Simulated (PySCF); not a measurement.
ClF3Zr (ZrClF3)

Input

```
{"job": {"kind": "hnmr", "xc": "PBE", "basis": {"default": "pcSseg-1", "Zr": "x2c-TZVPall-2c"}, "rel": "so"}, "charge": 0, "multiplicity": 1}
Zr     0.010092     0.005801    -0.079622
Cl    -0.312658    -0.099456     2.240044
F      1.858871    -0.009157    -0.465825
F     -0.748014     1.584651    -0.788341
F     -0.808280    -1.481839    -0.906255
```

Command:

```sh
OMP_NUM_THREADS=1 python heavy_run.py task.json out
```

Geometry: PBE0-D3(BJ)/def2-SVP.

Method: PBE/pcSseg-1 Zr:x2c-TZVPall-2c, SCF density, gas phase, X2C (PySCF).

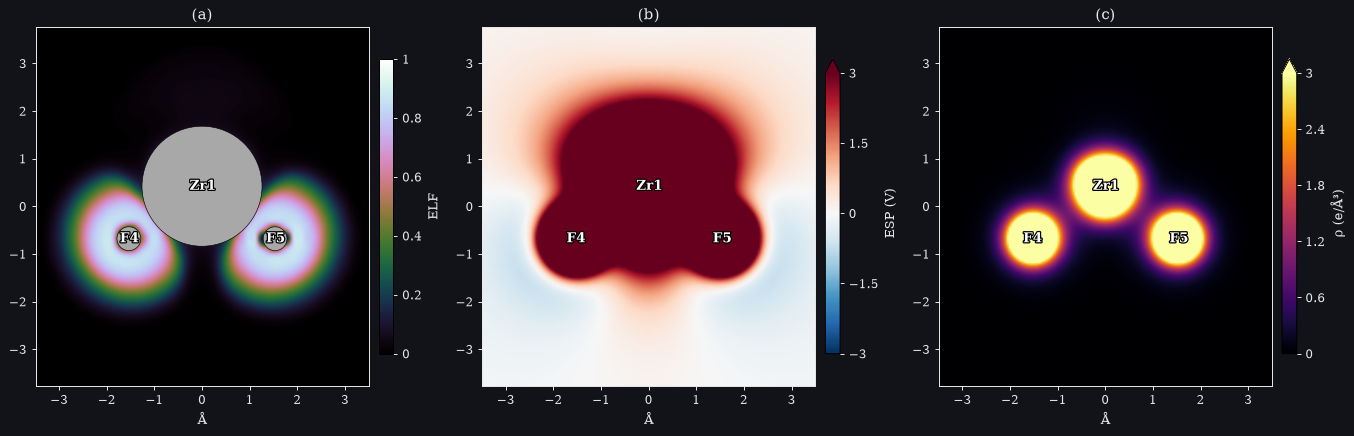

Figure 1. (a) electron localisation function; (b) molecular electrostatic potential; (c) total electron density on the plane of atoms F4, Zr1 and F5. Grey discs cover the atomic cores in the ELF map.

What does the map show?

- Atoms in the plane: Zr and F.
- Zr–F (1.89 Å): ρ is about 0.98 e/Å³ halfway; the ELF is about 0.25 at the midpoint.
- Outside the dense part of the molecule the potential is most negative (−0.7 V) near F4 and F5.

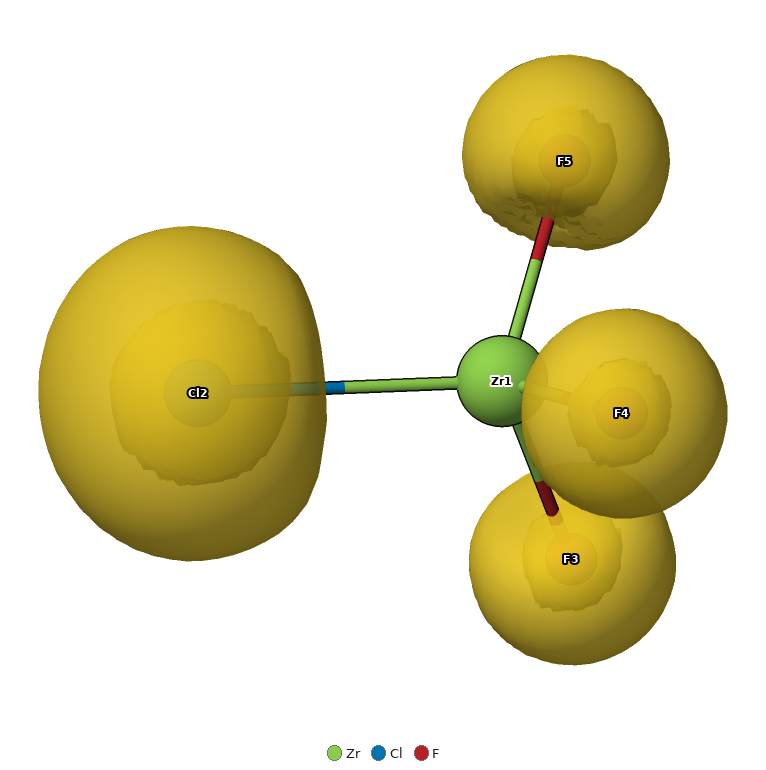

Figure 2. Isosurface of the ELF at 0.75 (yellow), seen at a tilt. Core shells and regions of very low density are left out.

Describe the localisation domains.

At this value the surface marks out one region wrapped around Cl (its valence shell) and three regions wrapped around F (the valence shell of each). Profiles from the grid: Zr–Cl (2.34 Å): the ELF peaks at about 0.85 in the valence shell of Cl, 0.8 Å from its nucleus, and is about 0.35 at the midpoint.

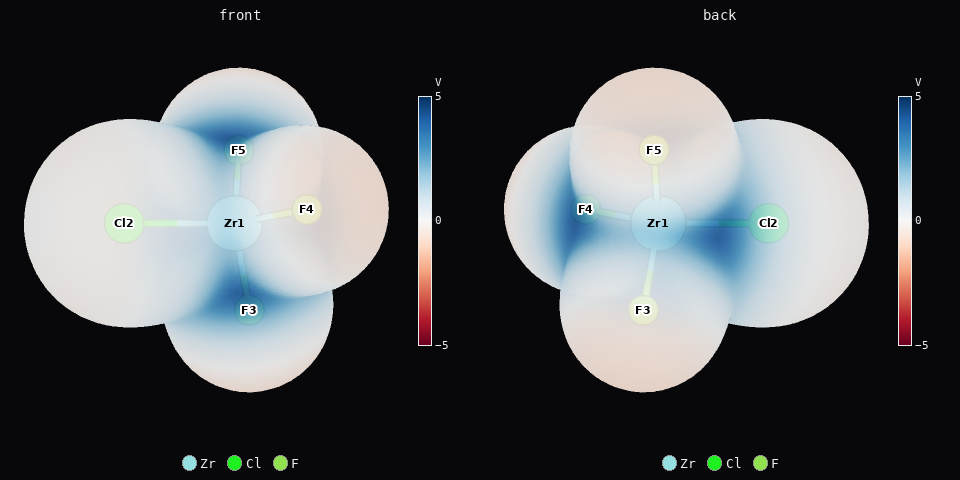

Figure 3. The molecular electrostatic potential painted on the density surface at 0.002 e/bohr³, seen from the front and from behind; the colour scale runs from red (negative) to blue (positive).

Describe the electrostatic potential map.

The most negative region (about −0.6 V) lies over F3, F4 and F5, the most positive (about +4.1 V) over Zr1.

What dipole moment does the calculation give?

Its dipole moment is 0.33 D.

The PBE/pcSseg-1 Zr:x2c-TZVPall-2c NMR shielding run behind this (5 atoms in its input) took 33 s (wall time) on one thread of Arm Neoverse V2, with a peak memory of 0.76 GiB. The host was shared, so the time is rough.
